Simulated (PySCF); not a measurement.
## Polarizability calculation, with input and output: C$_{2}$H$_{4}$F$_{2}$Si

System: C$_{2}$H$_{4}$F$_{2}$Si, SMILES FC(F)=C[SiH3].
Method: CAM-B3LYP/def2-SVP, RKS (PySCF 2.14.0).

The geometry comes from this level: GFN2-xTB.

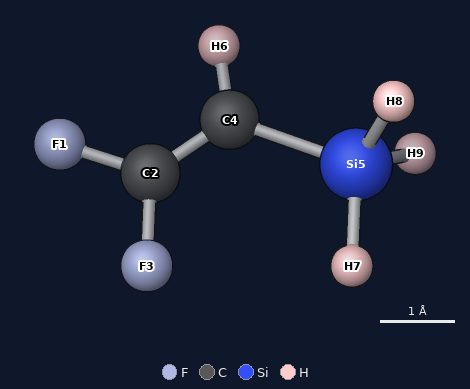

The input geometry (ball-and-stick view, seen at a tilt; atoms are numbered from 1 in the order of the input). Bond lengths as drawn: C–C 1.31 Å, C–F 1.33 Å, C–H 1.08 Å, C–Si 1.88 Å and H–Si 1.46 Å.

Input file (job.py)
```python
# FC(F)=C[SiH3]
import numpy
from pyscf import gto, dft
from pyscf.prop.polarizability import rks

mol = gto.Mole()
mol.atom = '''
F        2.738230       0.193230       0.205380
C        1.473310      -0.212490       0.079970
F        1.469660      -1.536390      -0.047280
C        0.414840       0.563250       0.082810
Si      -1.353520      -0.060240      -0.098070
H        0.603700       1.618460       0.197220
H       -1.353190      -1.513090      -0.225470
H       -1.911780       0.578080      -1.291650
H       -2.081250       0.369200       1.097090
'''
mol.max_memory = 1860
mol.spin = 0
mol.basis = 'def2-svp'
mol.charge = 0
mol.verbose = 3
mol.build()

ks = dft.RKS(mol)
ks.xc = 'cam-b3lyp'
ks.conv_tol = 1e-10
ks.grids.level = 2
ks.kernel()
if not ks.converged:
    ks = ks.newton().run(ks.mo_coeff, ks.mo_occ)

e_tot = ks.e_tot
print('E(%s) = %.9f' % ('CAM-B3LYP', e_tot))
pol = rks.Polarizability(ks)
alpha = pol.polarizability()
print('isotropic polarizability %.4f bohr^3' % (numpy.trace(alpha) / 3))
alpha_w = pol.polarizability_with_freq(freq=0.0774)
```

Machine: 1 thread of Arm Neoverse V2, 24 GiB of memory available, shared host.

Run as:
```bash
OMP_NUM_THREADS=1 python job.py
```

The program's output
```
converged SCF energy = -567.372590879572
E(CAM-B3LYP) = -567.372590880
isotropic polarizability 44.3906 bohr^3
```

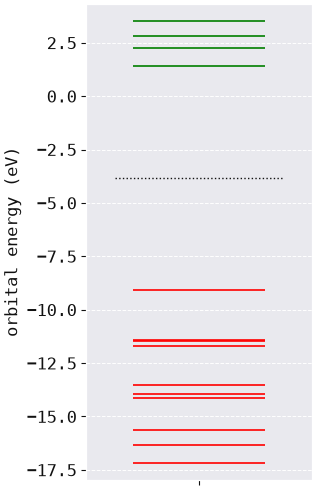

Orbital energies near the frontier; the dotted line parts filled from empty levels, and levels within 0.02 eV of each other stand side by side. Highest filled −9.07 eV, lowest empty 1.39 eV, 10.46 eV apart.

Results in brief

| quantity | value |
| --- | --- |
| outcome | converged |
| total energy | −567.372591 hartree |
| basis functions | 94 |
| HOMO | −9.07 eV |
| LUMO | 1.39 eV |
| dipole moment | 1.10 D |
| wall time | 6.6 min |
| peak memory | 0.51 GiB |
